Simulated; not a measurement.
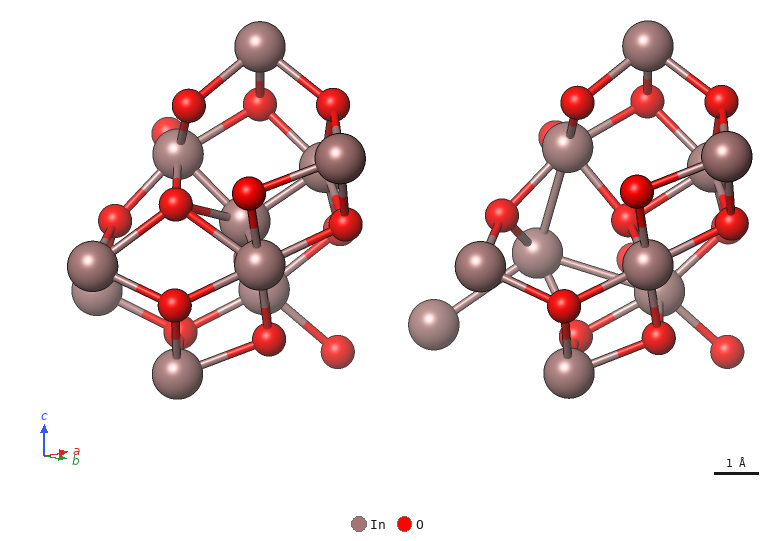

Two geometries of a defect cell of composition In33O48, drawn at one scale. One is the start of a relaxation, the other its converged end. A ball-and-stick model of the atoms within 4.2 Å of the atom that moves most (axes of the cell of the calculation (origin shifted)), seen from a free direction.

Level of theory: DFT, PBEsol, PAW, plane waves. Settings: plane-wave cutoff 420 eV; k-point mesh 1 × 1 × 1; mesh shifted by (0.25, 0.25, 0.25); collinear spin; atoms relaxed in a fixed cell; force threshold 0.03 eV/Å; at most 80 steps.

Which geometry has the lower energy?

Answer. The right one is the relaxed one. The atom that moves furthest is an In atom (2.83 Å roughly along −a). By element the largest moves are In 2.83 Å, O 2.28 Å. The cell doesn't change. Among the contacts that change: In–In 2.214 → 4.747 Å, In–In 2.142 → 4.403 Å, In–O 4.198 → 2.252 Å, In–O 3.961 → 2.290 Å. New bonds form, among them: In–O (3.96 → 2.29 Å), In–O (4.20 → 2.25 Å). Bonds break, among them: In–O (2.14 → 3.27 Å), In–O (2.20 → 3.27 Å), In–O (2.38 → 4.02 Å). Bond angles that change, for instance: In–In–O 111.0° → 63.4°, In–In–O 78.1° → 118.3°, In–In–In 124.1° → 88.4°. The energy falls by 13.886 eV per cell of the calculation in 23 geometry steps. Largest force component: 7.9 eV/Å at the start, 0.014 eV/Å at the end. The program noted that the starting moments weren't kept. The run may lie on a higher electronic state than the lowest, so the end point isn't shown to be the ground-state structure. The run took 52 s on 1 × NVIDIA GB300 Max-Q with 8 threads of Arm Neoverse-V2, peak memory 2.2 GiB.
